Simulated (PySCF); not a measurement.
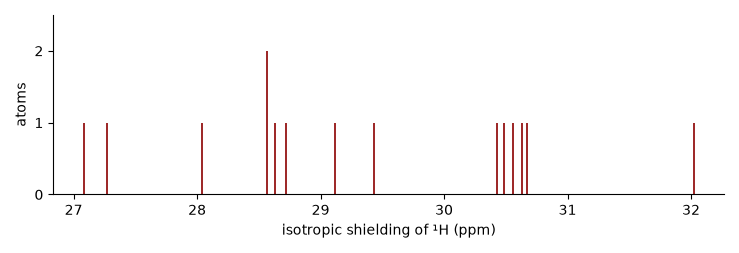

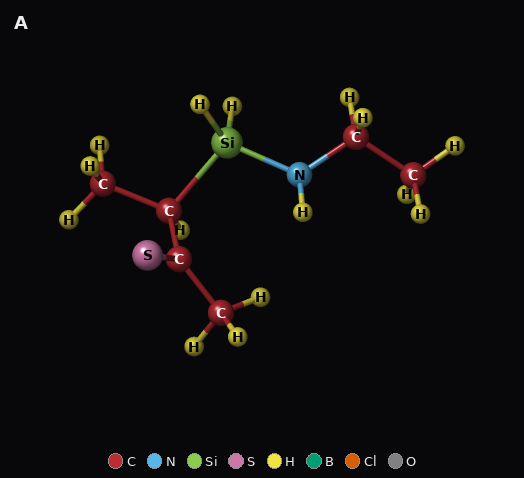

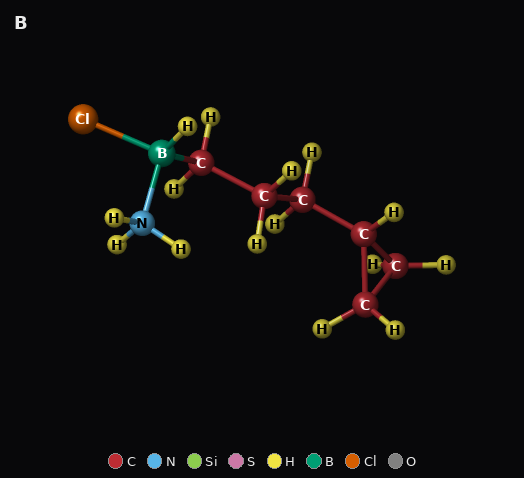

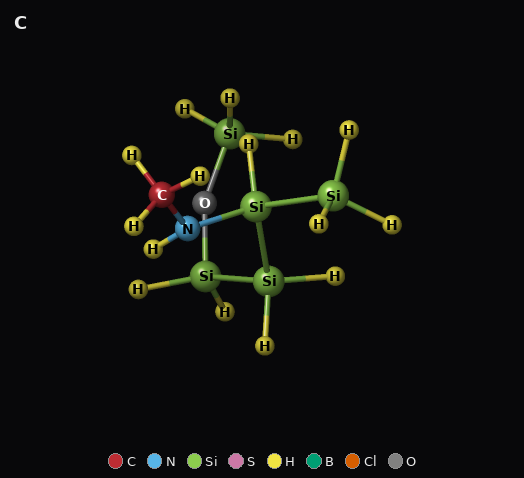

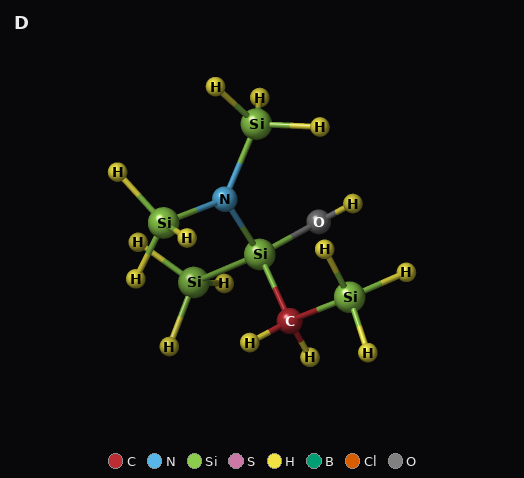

The sticks are computed shieldings of one of the molecules, for one fixed geometry (GFN2-xTB) with near-equal lines merged to their mean. Low shielding means a high chemical shift. Method: GIAO PBE0/pcSseg-1 NMR shielding, non-relativistic, gas phase (PySCF 2.14.0).

**Match the spectrum to a structure.**

A, `CCN[SiH2][C@H](C)C(C)=S`. Its 15 H atoms give lines at 27.08, 27.27, 28.04, 28.57 (2 atoms), 28.63, 28.72, 29.12, 29.43, 30.43, 30.48, 30.56, 30.63, 30.67, 32.02 ppm.

The geometry is semi-empirical. Around B, Si such bond lengths and angles can be off by a tenth of an ångström or more and by several degrees, and values that hang on the shape move with them.

Time and hardware: 4 timed runs behind this (PBE0/pcSseg-1 NMR shielding; inputs of 23 to 24 atoms) took 58 s to 1.9 min of wall time each, on one thread of Arm Neoverse N1 or Intel Xeon 6975P-C. The hosts were shared, so the times are rough.
